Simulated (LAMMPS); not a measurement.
# Quenching a melt: 79SiO₂–7BaO–7CaO–7Na₂O (mol %) glass

166 atoms are held at 4000 K as a melt and then, over the shaded 74 ps, cooled to 300 K at 50 K/ps at fixed volume, with the pair potential of Pedone and co-workers (2006) in LAMMPS; after 10 ps more at zero pressure the cell has 2.72 g/cm³. Dots are single snapshots, and so few atoms make the temperature jump about.

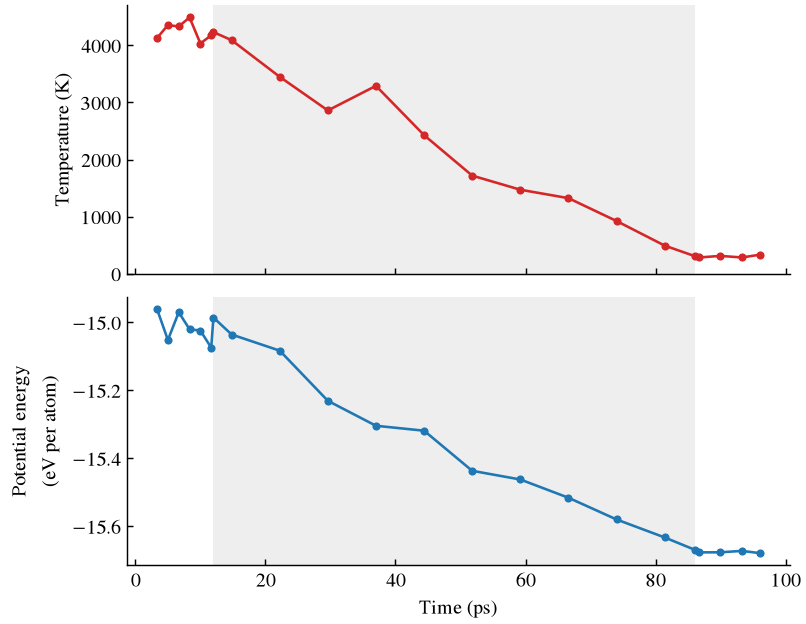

From the melt to the end the potential energy falls by 0.65 eV per atom. Atoms that swing about fixed places lose 3/2 k_B of it for each kelvin, 0.51 eV from the mean 4267 K of the melt to 310 K; the other 0.14 eV goes with the change of structure, and with the wider swings of a melt. 50 K/ps is 5 × 10¹³ K/s, many orders of magnitude faster than glass is made in practice.

Unless a measurement is named, the values are calculated.

Run time: 2.3 min on 1 thread of Intel Xeon at 2.80GHz (Skylake/Cascade Lake), shared host (LAMMPS, preparing the cell, Ba2Na4Ca2Si23O52, 166 atoms).
